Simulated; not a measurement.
# Phonon-limited resistivity of CuSiMo in the AlB2 type

The plan: relax CuSiMo in the AlB2 type, check its phonons, and, if the lattice is stable, compute its Eliashberg function and ρ(T).

Main program and level: unnamed code; DFT PBEsol, scalar-relativistic, plane waves, PAW; PAW set soft_1.

The structure was built from a prototype and need not be the compound's stable phase.

### 1. Starting point

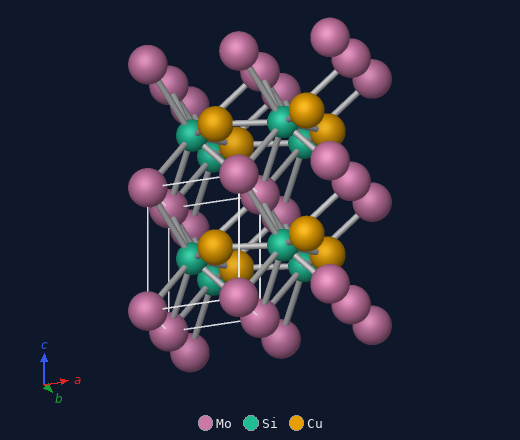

The cell as given, from a free direction (molybdenum pink, silicon teal, copper orange). 2×2×2 cells are drawn. Bonds to atoms that aren't drawn are left out. Some periodic images of atoms are drawn too.

As a file:

```cif
data_structure
_symmetry_space_group_name_H-M 'P-6m2'
_symmetry_Int_Tables_number 187
_cell_length_a 3.7353
_cell_length_b 3.7353
_cell_length_c 3.9220
_cell_angle_alpha 90.000
_cell_angle_beta 90.000
_cell_angle_gamma 120.000
_cell_volume 47.39
loop_
_atom_site_label
_atom_site_type_symbol
_atom_site_symmetry_multiplicity
_atom_site_Wyckoff_symbol
_atom_site_fract_x
_atom_site_fract_y
_atom_site_fract_z
_atom_site_occupancy
Mo1 Mo 1 a 0.00000 0.00000 0.00000 1
Si1 Si 1 d 0.33333 0.66667 0.50000 1
Cu1 Cu 1 f 0.66667 0.33333 0.50000 1
```

### 2. Rough relaxation

The start is far from rest, so a relaxation with loose thresholds does the first part.

input.yaml

```yaml
crystal:
  lattice:
    - [3.73526, 0.0, 0.0]
    - [-1.86763, 3.23483, 0.0]
    - [0.0, 0.0, 3.92202]
  atoms:
    - { symbol: Mo, position: [0.0, 0.0, 0.0] }
    - { symbol: Si, position: [0.33333333, 0.66666667, 0.5] }
    - { symbol: Cu, position: [0.66666667, 0.33333333, 0.5] }
kpoints:
  mp_grid: { grid: [6, 6, 6] }
hamiltonian:
  xc: pbesol
  pseudopotentials: { kind: paw, paw: { folder: soft_1 }, xc_functional: pbe }
scf:
  occupations: { method: gaussian, width: 0.1 }
output:
  forces: true
  stress: true
  eigenvalues: true
relax:
  adjacent_minimum: "off"
  f_tol: 0.05
  max_steps: 80
  cell: { stress_tol: 0.5 }
```

On the command line:

```sh
> dft run input.yaml --threads 4 --pin off --max-ram 12288MiB --backend cpu --events-out ev --progress --plain --runs-dir out
```

Numbers of over 12 decimals in the logs are rounded to 6 here.

The program printed:

```text
The last accepted step is kept in <dir> (removed where the run ends without a failure and the disk answers)
Engine: dft, x86_64-unknown-linux-gnu
Pseudopotentials: kind: paw
Pseudopotential: Mo, paw, valence charge 14, recommended cutoff 420 eV (normal), soft_1/Mo.paw
Pseudopotential: Si, paw, valence charge 4, recommended cutoff 420 eV (normal), soft_1/Si.paw
Pseudopotential: Cu, paw, valence charge 19, recommended cutoff 420 eV (normal), soft_1/Cu.paw
Functional definition: PBEsol
  exchange = pbesol_x
  correlation = pbesol_c
Crystal: 3 atoms, lattice volume = 47.389 Å³
Basis set: ecut = 420 eV, 925 PW (Γ), exchange–correlation on 50×50×54 points (8 copies of the dense FFT grid, shifted against one another)
Bands: 23, of which v1, the nominal top of the filled ones, is band 19 counted from 1 (18 counted from 0)
Symmetry: 12 space group operations
Space group: P-6m2 (ITA 187), of the structure as read, at distance tolerance 3.6e-5 Å
k-points: 28 of 216 (time reversal used)
Non-local potential: Mo, projectors of the file, l = 0: 3, l = 1: 2, l = 2: 2, l = 3: 1
Non-local potential: Si, projectors of the file, l = 0: 2, l = 1: 2, l = 2: 1
Non-local potential: Cu, projectors of the file, l = 0: 3, l = 1: 2, l = 2: 3, l = 3: 1
PAW form: soft (Blöchl's): semilocal exchange-correlation on the pseudo side does not see the compensation charge
PAW frozen core: Mo, regenerated for the run's functional, and the local potential with it (the file was generated under x = pbe(κ = 0.804, μ = 0.219515), c = pbe(β = 0.066725))
PAW frozen core: Si, regenerated for the run's functional, and the local potential with it (the file was generated under x = pbe(κ = 0.804, μ = 0.219515), c = pbe(β = 0.066725))
PAW frozen core: Cu, regenerated for the run's functional, and the local potential with it (the file was generated under x = pbe(κ = 0.804, μ = 0.219515), c = pbe(β = 0.066725))
PAW one-centre angular grid: Mo, 590 points (default); XC on 64 Gauss nodes
PAW one-centre angular grid: Si, 110 points (default); XC on 64 Gauss nodes
PAW one-centre angular grid: Cu, 590 points (default); XC on 64 Gauss nodes
Initial density: superposition of atomic densities (chi_scale 0.1, normalization cell, long waves kept (reshape's long-wave potential 0.00 eV rms))
Initial wavefunctions: pseudopotential atomic-orbital guess
Functional: x = pbesol(κ = 0.804, μ = 0.123457), c = pbesol(β = 0.046)
SCF iter   1: F=—  HF=-12110.063369 eV  |F-HF|=—  |Δ(HF+E_count)|=         —  Δρ=1.77e-1  dr2=1.61e1  ethr=3.10e-3  ⟨swp⟩=5.7  Hψ=2833  notcnv=0
preconditioner: auto → Kerker (q_TF=auto, 2.618 Å⁻¹)  [metal: Δε(μ)=0.071 eV  Ē_g=6.565 eV  σ=0.100 eV  W_gap=0.37  n_scr=20 (ndim 8)  ℏωp=24.7 eV  f_vac=0.000  D(μ)=2.09/eV (n_scr^D=20)]
SCF iter   2: F=—  HF=-12107.380031 eV  |F-HF|=—  |Δ(HF+E_count)|=    2.68e0  Δρ=6.12e-2  dr2=3.47e0  ethr=3.10e-3  ⟨swp⟩=2.3  Hψ=1515  notcnv=0  defer=6
preconditioner: auto → Resta (q_TF=auto, 2.618 Å⁻¹)  ε∞=15.2  [insulator: Δε(μ)=0.108 eV  Ē_g=6.565 eV  σ=0.100 eV  W_gap=0.52  n_scr=20 (ndim 8)  ℏωp=24.7 eV  f_vac=0.000  D(μ)=2.58/eV (n_scr^D=20)  ε∞_Penn≈15.2]
SCF iter   3: F=—  HF=-12106.787760 eV  |F-HF|=—  |Δ(HF+E_count)|=   5.92e-1  Δρ=5.85e-2  dr2=1.11e0  ethr=3.10e-3  ⟨swp⟩=2.1  Hψ=1218  notcnv=0  defer=6
SCF iter   4: F=—  HF=-12106.594845 eV  |F-HF|=—  |Δ(HF+E_count)|=   1.93e-1  Δρ=9.45e-3  dr2=2.92e-2  ethr=2.99e-3  ⟨swp⟩=2.1  Hψ=1162  notcnv=0  defer=3
SCF iter   5: F=—  HF=-12106.603476 eV  |F-HF|=—  |Δ(HF+E_count)|=   8.63e-3  Δρ=3.96e-3  dr2=1.35e-2  ethr=7.89e-5  ⟨swp⟩=2.1  Hψ=1169  notcnv=0
SCF iter   6: F=—  HF=-12106.603216 eV  |F-HF|=—  |Δ(HF+E_count)|=   2.59e-4  Δρ=3.76e-3  dr2=1.06e-2  ethr=3.66e-5  ⟨swp⟩=2.0  Hψ=1077  notcnv=0
SCF iter   7: F=—  HF=-12106.601921 eV  |F-HF|=—  |Δ(HF+E_count)|=   1.30e-3  Δρ=2.12e-3  dr2=3.71e-3  ethr=2.87e-5  ⟨swp⟩=1.0  Hψ=756  notcnv=0
SCF iter   8: F=—  HF=-12106.601259 eV  |F-HF|=—  |Δ(HF+E_count)|=   6.62e-4  Δρ=6.47e-4  dr2=3.31e-4  ethr=1.00e-5  ⟨swp⟩=1.9  Hψ=700  notcnv=0
SCF iter   9: F=—  HF=-12106.601197 eV  |F-HF|=—  |Δ(HF+E_count)|=   6.17e-5  Δρ=9.76e-5  dr2=7.64e-6  ethr=8.95e-7  ⟨swp⟩=2.0  Hψ=785  notcnv=0
SCF iter  10: F=—  HF=-12106.601199 eV  |F-HF|=—  |Δ(HF+E_count)|=   2.09e-6  Δρ=6.21e-6  dr2=1.96e-8  ethr=2.70e-10  ⟨swp⟩=3.7  Hψ=2899  notcnv=0
SCF iter  11: F=-12106.601199 eV  HF=-12106.601199 eV  |F-HF|=5.89e-10  |Δ(HF+E_count)|=   2.30e-9  Δρ=1.37e-6  dr2=9.63e-10  ethr=5.29e-11  ⟨swp⟩=2.0  Hψ=1866  notcnv=0
SCF 1 converged in 11 iterations: F = -12106.601199 eV  dr2 = 9.63e-10
  greatest PAW one-centre occupation: 1.000 electrons in one spin orbital (limit 2), on the Cu atom at site 2 (counted from 0), in its partial waves of l = 0
relax step   1: F+E_penalty+E_count = -12106.60119891 eV  Δ(F+E_penalty+E_count) = +0.000e0 eV  max|allowed force component| = 1.604e-16 eV/Å  Δτ_max = 0.0000 Å  P = -17.265 GPa  Ω = 47.389 Å³  (11 SCF iters, dr2 threshold 1.00e-7 eV, accepted)
Crystal: 3 atoms, lattice volume = 44.466 Å³
Basis set: ecut = 420 eV, 889 PW (Γ), exchange–correlation on 50×50×54 points (8 copies of the dense FFT grid, shifted against one another)
Initial density: handed on by an earlier stage of this run
Initial wavefunctions: those handed on with the density
iter 1 solved again at ethr=1.92e-4 eV; its pass at ethr=3.10e-3 eV (dr2=7.11e-2 eV) is discarded
SCF iter   1: F=—  HF=-12107.097314 eV  |F-HF|=—  |Δ(HF+E_count)|=         —  Δρ=1.46e-2  dr2=7.13e-2  ethr=1.92e-4  ⟨swp⟩=1.0  Hψ=3382  notcnv=0
preconditioner: auto → Kerker (q_TF=auto, 2.646 Å⁻¹)  [metal: Δε(μ)=0.040 eV  Ē_g=6.502 eV  σ=0.100 eV  W_gap=0.22  n_scr=20 (ndim 8)  ℏωp=25.5 eV  f_vac=0.000  D(μ)=2.34/eV (n_scr^D=20)]
SCF iter   2: F=—  HF=-12107.086555 eV  |F-HF|=—  |Δ(HF+E_count)|=   1.08e-2  Δρ=4.19e-3  dr2=7.79e-3  ethr=1.92e-4  ⟨swp⟩=2.0  Hψ=797  notcnv=0
SCF iter   3: F=—  HF=-12107.084710 eV  |F-HF|=—  |Δ(HF+E_count)|=   1.85e-3  Δρ=2.67e-3  dr2=3.31e-3  ethr=2.11e-5  ⟨swp⟩=2.0  Hψ=856  notcnv=0
SCF iter   4: F=—  HF=-12107.084443 eV  |F-HF|=—  |Δ(HF+E_count)|=   2.67e-4  Δρ=1.11e-3  dr2=2.98e-4  ethr=8.93e-6  ⟨swp⟩=2.0  Hψ=851  notcnv=0
SCF iter   5: F=—  HF=-12107.084490 eV  |F-HF|=—  |Δ(HF+E_count)|=   4.65e-5  Δρ=1.51e-4  dr2=1.15e-5  ethr=8.06e-7  ⟨swp⟩=2.0  Hψ=884  notcnv=0
SCF iter   6: F=—  HF=-12107.084485 eV  |F-HF|=—  |Δ(HF+E_count)|=   4.73e-6  Δρ=5.29e-5  dr2=1.01e-6  ethr=3.11e-8  ⟨swp⟩=2.0  Hψ=911  notcnv=0
SCF iter   7: F=-12107.084486 eV  HF=-12107.084487 eV  |F-HF|=4.37e-8  |Δ(HF+E_count)|=   1.29e-6  Δρ=1.20e-5  dr2=8.16e-8  ethr=8.11e-10  ⟨swp⟩=5.4  Hψ=2779  notcnv=0
[...]
SCF iter   7: F=-12107.435814 eV  HF=-12107.435814 eV  |F-HF|=5.52e-8  |Δ(HF+E_count)|=   1.09e-7  Δρ=1.16e-5  dr2=8.98e-8  ethr=8.11e-10  ⟨swp⟩=5.1  Hψ=2838  notcnv=0
SCF 3 converged in 7 iterations: F = -12107.435814 eV  dr2 = 8.98e-8
relax step   3: F+E_penalty+E_count = -12107.43581411 eV  Δ(F+E_penalty+E_count) = -3.513e-1 eV  max|allowed force component| = 2.159e-16 eV/Å  Δτ_max = 0.0000 Å  P = -5.252 GPa  Ω = 42.117 Å³  energy of the carried Pulay correction = +1.050e-3 eV  (7 SCF iters, dr2 threshold 3.00e-7 eV, accepted)
[... from here on, the SCF cycles and remarks between the steps are left out ...]
relax step   4: F+E_penalty+E_count = -12107.68339632 eV  Δ(F+E_penalty+E_count) = -2.476e-1 eV  max|allowed force component| = 5.551e-17 eV/Å  Δτ_max = 0.0000 Å  P = -0.059 GPa  Ω = 40.407 Å³  energy of the carried Pulay correction = +1.405e-3 eV  (6 SCF iters, dr2 threshold 3.00e-7 eV, accepted)
relax step   5: F+E_penalty+E_count = -12107.86891871 eV  Δ(F+E_penalty+E_count) = -1.855e-1 eV  max|allowed force component| = 5.551e-17 eV/Å  Δτ_max = 0.0000 Å  P = +0.965 GPa  Ω = 39.630 Å³  energy of the carried Pulay correction = +1.549e-3 eV  (6 SCF iters, dr2 threshold 3.00e-7 eV, accepted)
relax step   6: F+E_penalty+E_count = -12107.97059164 eV  Δ(F+E_penalty+E_count) = -1.017e-1 eV  max|allowed force component| = 3.331e-16 eV/Å  Δτ_max = 0.0000 Å  P = +1.869 GPa  Ω = 38.994 Å³  energy of the carried Pulay correction = +1.661e-3 eV  (6 SCF iters, dr2 threshold 3.00e-7 eV, accepted)
relax step   7: F+E_penalty+E_count = -12108.14859081 eV  Δ(F+E_penalty+E_count) = -1.780e-1 eV  max|allowed force component| = 1.240e-16 eV/Å  Δτ_max = 0.0000 Å  P = +0.809 GPa  Ω = 38.700 Å³  energy of the carried Pulay correction = +1.689e-3 eV  (6 SCF iters, dr2 threshold 3.00e-7 eV, accepted)
relax step   8: F+E_penalty+E_count = -12108.09625539 eV  Δ(F+E_penalty+E_count) = +5.234e-2 eV  max|allowed force component| = 2.159e-17 eV/Å  Δτ_max = 0.0000 Å  P = +6.053 GPa  Ω = 37.833 Å³  energy of the carried Pulay correction = +1.860e-3 eV  (6 SCF iters, dr2 threshold 3.00e-7 eV, rejected (line search))
relax step   9: F+E_penalty+E_count = -12108.16751570 eV  Δ(F+E_penalty+E_count) = -1.892e-2 eV  max|allowed force component| = 1.588e-16 eV/Å  Δτ_max = 0.0000 Å  P = -2.589 GPa  Ω = 39.240 Å³  energy of the carried Pulay correction = +1.544e-3 eV  (7 SCF iters, accepted)
relax step  10: F+E_penalty+E_count = -12108.17154288 eV  Δ(F+E_penalty+E_count) = -4.027e-3 eV  max|allowed force component| = 1.226e-16 eV/Å  Δτ_max = 0.0000 Å  P = +0.672 GPa  Ω = 38.654 Å³  energy of the carried Pulay correction = +1.681e-3 eV  (6 SCF iters, dr2 threshold 3.00e-7 eV, accepted)
relax step  11: F+E_penalty+E_count = -12108.17206405 eV  Δ(F+E_penalty+E_count) = -5.212e-4 eV  max|allowed force component| = 1.064e-16 eV/Å  Δτ_max = 0.0000 Å  P = -0.021 GPa  Ω = 38.775 Å³  energy of the carried Pulay correction = +1.653e-3 eV  (6 SCF iters, dr2 threshold 3.00e-7 eV, accepted)
Basis set: ecut = 420 eV, 765 PW (Γ), exchange–correlation on 60×60×40 points (8 copies of the dense FFT grid, shifted against one another)
Initial wavefunctions: pseudopotential atomic-orbital guess (no wavefunctions were taken with the density)
iter 1 solved again at ethr=3.71e-7 eV; its pass at ethr=3.10e-3 eV (dr2=1.37e-4 eV) is discarded
SCF iter   1: F=—  HF=-12108.172941 eV  |F-HF|=—  |Δ(HF+E_count)|=         —  Δρ=2.83e-3  dr2=7.37e-5  ethr=3.71e-7  ⟨swp⟩=3.0  Hψ=4326  notcnv=0
preconditioner: auto → none  [metal: Δε(μ)=0.029 eV  Ē_g=7.090 eV  σ=0.100 eV  W_gap=0.16  n_scr=8 (ndim 8)  ℏωp=27.3 eV  f_vac=0.000  D(μ)=1.57/eV (n_scr^D=8)]
SCF iter   2: F=—  HF=-12108.173520 eV  |F-HF|=—  |Δ(HF+E_count)|=   5.79e-4  Δρ=1.46e-3  dr2=4.25e-5  ethr=1.99e-7  ⟨swp⟩=2.1  Hψ=860  notcnv=0
SCF iter   3: F=—  HF=-12108.173704 eV  |F-HF|=—  |Δ(HF+E_count)|=   1.83e-4  Δρ=3.78e-4  dr2=2.38e-5  ethr=1.15e-7  ⟨swp⟩=2.1  Hψ=925  notcnv=0
SCF iter   4: F=—  HF=-12108.173701 eV  |F-HF|=—  |Δ(HF+E_count)|=   2.59e-6  Δρ=2.05e-5  dr2=1.86e-8  ethr=6.42e-8  ⟨swp⟩=2.0  Hψ=856  notcnv=0
SCF iter   5: F=—  HF=-12108.173703 eV  |F-HF|=—  |Δ(HF+E_count)|=   2.18e-6  Δρ=2.98e-6  dr2=6.46e-10  ethr=5.02e-11  ⟨swp⟩=2.0  Hψ=1140  notcnv=0
SCF iter   6: F=-12108.173703 eV  HF=-12108.173703 eV  |F-HF|=1.09e-10  |Δ(HF+E_count)|=  4.57e-10  Δρ=1.16e-6  dr2=2.61e-11  ethr=1.75e-12  ⟨swp⟩=2.0  Hψ=1935  notcnv=0
SCF 12 converged in 6 iterations: F = -12108.173703 eV  dr2 = 2.61e-11
relax step  12: F+E_penalty+E_count = -12108.17370319 eV  Δ(F+E_penalty+E_count) = -1.639e-3 eV  max|allowed force component| = 1.064e-16 eV/Å  Δτ_max = 0.0000 Å  P = +0.096 GPa  Ω = 38.775 Å³  stress off target by 1.25e-1 GPa  SCF on the basis re-selected at this cell (its energy is not comparable with the rows above)  (6 SCF iters)
basis re-selected at this cell: Δ(F+E_penalty+E_count) = -1.639e-3 eV, ΔP = +0.117 GPa vs the last step (what re-selecting the basis moved, of the pressure what is left beyond the Pulay correction that the steps carried, after the strain that the cell walked since its last selection, with what the two solves' SCF thresholds leave and, on support functions, any second-order correction that the steps lacked; it is no measure of the basis error at this ecutwfc). The dense FFT grid was sized anew with the basis: this SCF ran on 30×30×20 points, the steps before it on 25×25×27, so part of this shift can come from that change (see relax.cell in the input reference). [rest of the remark cut]
SCF converged after 6 iterations
Free energy (F): -12108.173703 eV
Harris-Foulkes:  -12108.173703 eV  (|F-HF|=1.09e-10)
Internal energy: -12108.165870 eV  (E = F + TS)
E sigma→0 (E₀):  -12108.169787 eV
Entropy (-TS):   -0.007833 eV (-2.611 meV/atom)
Fermi energy:    17.593468 eV
--- Per-component energies (eV) ---
  E_band       = -414.147502
  E_kinetic    = 731.156844
  E_local      = -6278.174913  (includes V_loc(G=0)·N_el)
  E_nonlocal   = 1059.873641
  E_hartree    = 2664.555916
  E_xc         = -302.966856
  E_vxc        = -360.263371  (∫ρ·V_xc dr)
  E_paw        = -5427.414678  (= ΣΔE_a)
  E_vpaw       = -895.852637  (= ΣTr[D̂ρ^β])
  E_aug_tail   = 0.001065  (compensation charges beyond the density's cutoff)
  E_ewald      = -4555.643952
  E_core_change = 0.447063  (= ΣΔE_core)
  E_smearing   = -0.007833  (= −TS)
  E_closure    = -0.000000  (closes the sum)
  Σ components = -12108.173703   (vs F -12108.173703, Δ=0.00e0)
--- Forces (eV/Å), atoms counted from 1 ---
  atom   1  Mo    -0.00000000     0.00000000    -0.00000000
  atom   2  Si    -0.00000000     0.00000000    -0.00000000
  atom   3  Cu    -0.00000000     0.00000000    -0.00000000
  max |Σ_I F_I| component: 2.78e-16 eV/Å
--- Stress (GPa, compression-positive) ---
        0.125288      -0.000000       0.000000
       -0.000000       0.125288      -0.000000
       -0.000000      -0.000000       0.037356
  P = ⅓ Tr σ = 0.0960 GPa (0.960 kbar)
--- Band table (eV; the first three rows and the last of 28) ---
  k-point 0: bands = [... 15 lower, 14.5058, 14.6176, 18.5674, 19.2949, 19.2949, 20.6019, 20.6019, 23.3611]
  k-point 1: bands = [... 15 lower, 15.0784, 15.4520, 17.5754, 17.5754, 18.8959, 20.9376, 22.6199, 22.6199]
  k-point 2: bands = [... 15 lower, 15.9589, 15.9589, 16.5800, 16.5800, 19.9007, 20.5122, 21.1309, 21.1309]
  k-point 27: bands = [... 15 lower, 15.3728, 15.7847, 15.9088, 18.7134, 19.2185, 19.6216, 19.8999, 21.3381]
--- Relaxed structure (11 steps of the walk, 10 accepted, 1 SCFs on fresh bases) ---
  F+E_penalty+E_count = -12108.17370319 eV   max|allowed force component| = 1.064e-16 eV/Å   (the final SCF, on the basis selected at the relaxed cell)
  cell:  # Å, volume = 38.7747 Å³
    - [4.068397, 3.698561679353386e-17, 0]
    - [-2.034198, 3.523335, 0]
    - [0, 0, 2.705027]
  atoms:
    - { symbol: Mo, position: [0, 0, 0] }
    - { symbol: Si, position: [0.333333, 0.666667, 0.5] }
    - { symbol: Cu, position: [0.666667, 0.333333, 0.5] }
```

Run time: 14 s. Hardware: 4 threads of Intel Xeon Platinum 8488C (Sapphire Rapids), shared host; peak memory 0.48 GiB.

Step by step:

```tsv
step	energy less that of the first step (eV)	largest force component (eV/Å)	pressure (GPa)	volume (Å³)
1	0.0000	0.0000	-17.27	47.39
2	-0.4833	0.0000	-11.51	44.47
3	-0.8346	0.0000	-5.25	42.12
4	-1.0822	0.0000	-0.06	40.41
5	-1.2677	0.0000	0.97	39.63
6	-1.3694	0.0000	1.87	38.99
7	-1.5474	0.0000	0.81	38.70
8	-1.4951	0.0000	6.05	37.83
9	-1.5663	0.0000	-2.59	39.24
10	-1.5703	0.0000	0.67	38.65
11	-1.5709	0.0000	-0.02	38.77
12*	-1.5725	0.0000	0.10	38.77
```

Relaxation steps marked * repeat the geometry before them on a plane-wave basis chosen anew for their cell, so energy and pressure can jump there. Relaxation step 8 was tried and not accepted.

The run keeps the 12 symmetry operations that it works with, so distortions that break them were not tested.

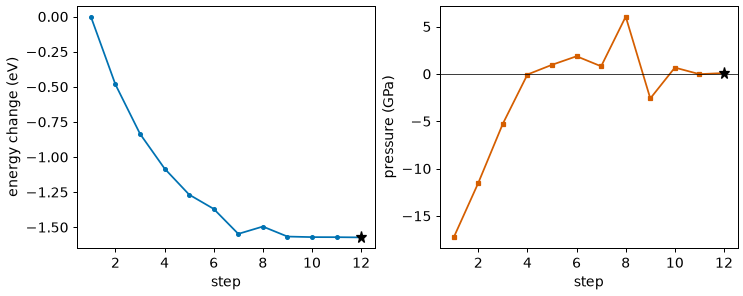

Energy and pressure along the relaxation. Stars mark steps on a basis chosen anew.

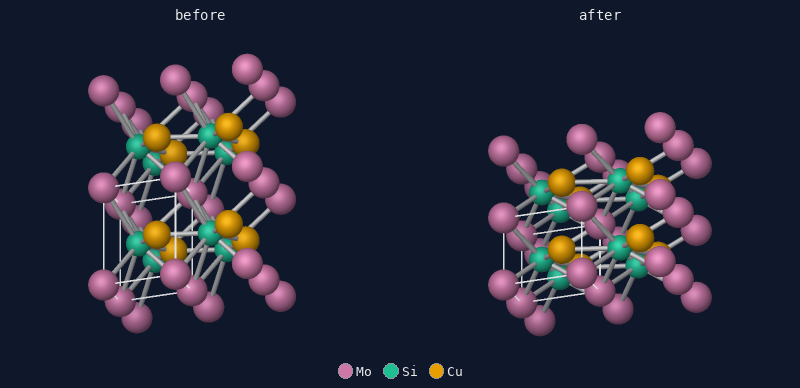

The structure before and after the relaxation, drawn at the same scale. Bonds to atoms that aren't drawn are left out.

```tsv
cell as run	before	after	change
a (Å)	3.735	4.068	+8.9 %
b (Å)	3.735	4.068	+8.9 %
c (Å)	3.922	2.705	-31.0 %
volume (Å³/atom)	15.80	12.92	-18.2 %
```

The relaxed structure:

```xyz
3
Lattice="4.0684 0.0000 0.0000 -2.0342 3.5233 0.0000 0.0000 0.0000 2.7050" Properties=species:S:1:pos:R:3 pbc="T T T"
Mo    0.0000    0.0000    0.0000
Si    0.0000    2.3489    1.3525
Cu    2.0342    1.1744    1.3525
```

Numbers from this step:

```
pressure          : 0.09598 GPa
volume per atom   : 12.92 Å³/atom
metallic on mesh  : yes
gap on the k-mesh : 0 eV
```

The largest force is now zero by symmetry and the largest stress component 0.13 GPa.

### 3. Relaxing cell and atoms

The structure is brought to rest under this functional.

input.yaml, the sections that differ from step 2:

```yaml
crystal:
  lattice:
    - [4.0683967913, 0.0, 0.0]
    - [-2.0341983957, 3.5233349739, 0.0]
    - [0.0, 0.0, 2.7050269083]
  atoms:
    - { symbol: Mo, position: [0.0, 0.0, 0.0] }
    - { symbol: Si, position: [0.3333333333, 0.6666666667, 0.5] }
    - { symbol: Cu, position: [0.6666666667, 0.3333333333, 0.5] }
kpoints:
  mp_grid: { grid: [9, 9, 12] }
relax:
  adjacent_minimum: "off"
  f_tol: 0.005
  max_steps: 80
  cell: { stress_tol: 0.05 }
# hamiltonian, scf, output: as in step 2
```

The program printed:

```text
[the first part of the log is left out]
  E_paw        = -5427.399157  (= ΣΔE_a)
  E_vpaw       = -895.822859  (= ΣTr[D̂ρ^β])
  E_aug_tail   = 0.001075  (compensation charges beyond the density's cutoff)
  E_ewald      = -4552.812454
  E_core_change = 0.447063  (= ΣΔE_core)
  E_smearing   = -0.010929  (= −TS)
  E_closure    = 0.000000  (closes the sum)
  Σ components = -12108.161803   (vs F -12108.161803, Δ=0.00e0)
[...]
--- Stress (GPa, compression-positive) ---
        0.002933      -0.000000       0.000000
       -0.000000       0.002933      -0.000000
        0.000000      -0.000000       0.015883
  P = ⅓ Tr σ = 0.0072 GPa (0.072 kbar)
--- Band table (eV; the first three rows and the last of 84) ---
[...]
--- Relaxed structure (4 steps of the walk, 4 accepted, 1 SCFs on fresh bases) ---
[...]
cell:  # Å, volume = 38.8051 Å³
    - [4.079815, 2.8948739261572317e-11, 0]
    - [-2.039908, 3.533224, -1.306673670810955e-19]
    - [0, -1.0031936974735818e-19, 2.692013]
  atoms:
    - { symbol: Mo, position: [0, 0, 0] }
    - { symbol: Si, position: [0.333333, 0.666667, 0.500000] }
    - { symbol: Cu, position: [0.666667, 0.333333, 0.500000] }
```

Run time: 12 s. Hardware: 4 threads; peak memory 0.51 GiB; 46 s of CPU time.

The steps of the relaxation:

```tsv
step	energy less that of the first step (eV)	largest force component (eV/Å)	pressure (GPa)	volume (Å³)
1	0.0000	0.0000	0.20	38.77
2	-0.0009	0.0000	0.33	38.75
3	-0.0010	0.0000	-0.23	38.85
4	-0.0010	0.0000	0.01	38.81
5	-0.0011	0.0000	0.01	38.81
```

The log counts 1 steps on a newly chosen plane-wave basis, not all of them marked here; energy and pressure can jump at such steps.

```tsv
conventional cell, symmetrised	before	after	change
a (Å)	4.068	4.080	+0.3 %
b (Å)	4.068	4.080	+0.3 %
c (Å)	2.705	2.692	-0.5 %
volume (Å³/atom)	12.92	12.94	+0.1 %
```

The relaxed structure:

```xyz
3
Lattice="4.0798 0.0000 0.0000 -2.0399 3.5332 0.0000 0.0000 0.0000 2.6920" Properties=species:S:1:pos:R:3 pbc="T T T"
Mo    0.0000    0.0000    0.0000
Si    0.0000    2.3555    1.3460
Cu    2.0399    1.1777    1.3460
```

This step gave:

```yaml
pressure: 0.007250 GPa
volume_per_atom: 12.94 Å³/atom
```

The largest force is now zero by symmetry and the largest stress component 0.016 GPa.

[end of part 1 of 4]

[Logs are printed without paths, hosts, clocks, repeated set-up lines and the standing remarks that a program may print on its own settings, such as how far it seeks lower states.]

[Hosts, paths, dates, database ids (printed as entryN), source tags and the programs' standing remarks are cut or masked in the printed files.]
